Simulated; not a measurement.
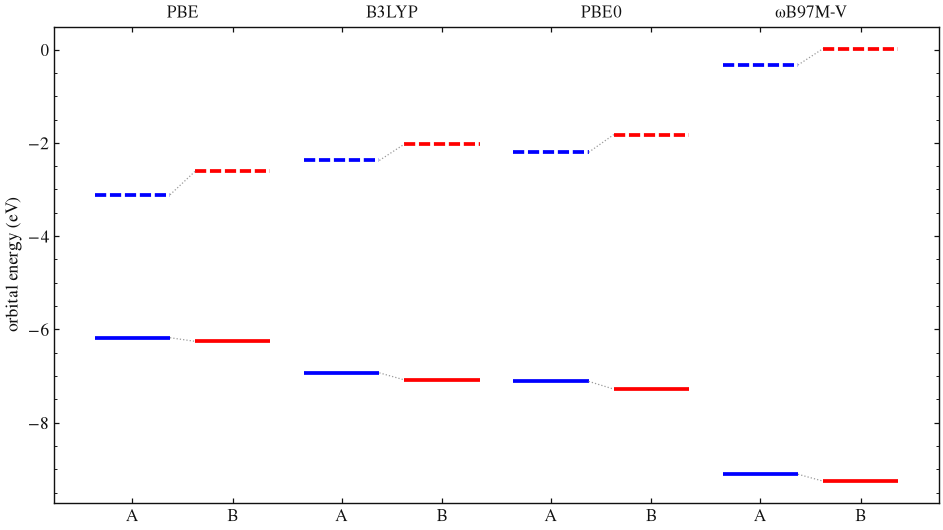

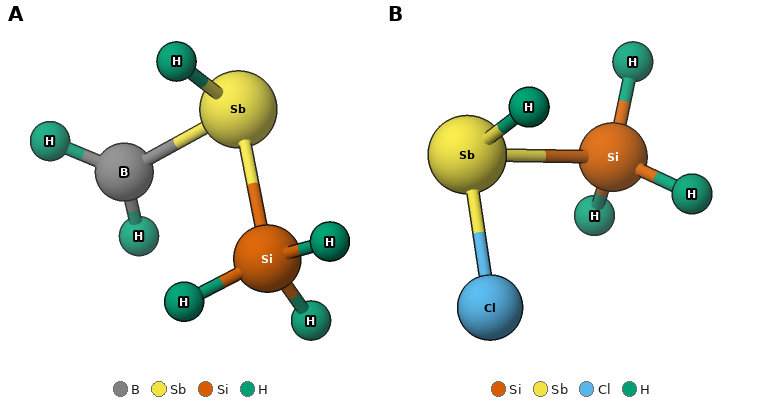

One change: A, BSiSbH₆ (SMILES [BH2][SbH][SiH3]), becomes B, SiSbH₄Cl (SMILES [SiH3][SbH][Cl]). BH₂ on Sb is replaced by Cl. HOMO (solid) and LUMO (dashed) computed in def2-TZVPP at PBE0-D4/def2-TZVP geometries, both minima by their frequencies, gas phase. Empty levels above zero depend strongly on the basis.

Question: What does the change do to HOMO and LUMO?

Answer: PBE: the HOMO falls by 0.08 eV, the LUMO rises by 0.50 eV, and the separation goes from 3.06 to 3.65 eV. B3LYP: the HOMO falls by 0.15 eV, the LUMO rises by 0.35 eV, and the separation goes from 4.55 to 5.06 eV. PBE0: the HOMO falls by 0.17 eV, the LUMO rises by 0.38 eV, and the separation goes from 4.91 to 5.46 eV. ωB97M-V: the HOMO falls by 0.15 eV, the LUMO rises by 0.35 eV, and the separation goes from 8.77 to 9.27 eV.

Question: Do the functionals agree on the effect?

Answer: They agree on the direction for both levels; the HOMO shift lies between −0.17 and −0.08 eV and the LUMO shift between 0.35 and 0.50 eV, while the separations themselves differ by up to 5.7 eV between functionals.

Note: core potentials past krypton; spin-orbit coupling is left out, and with Sb it can shift these values.
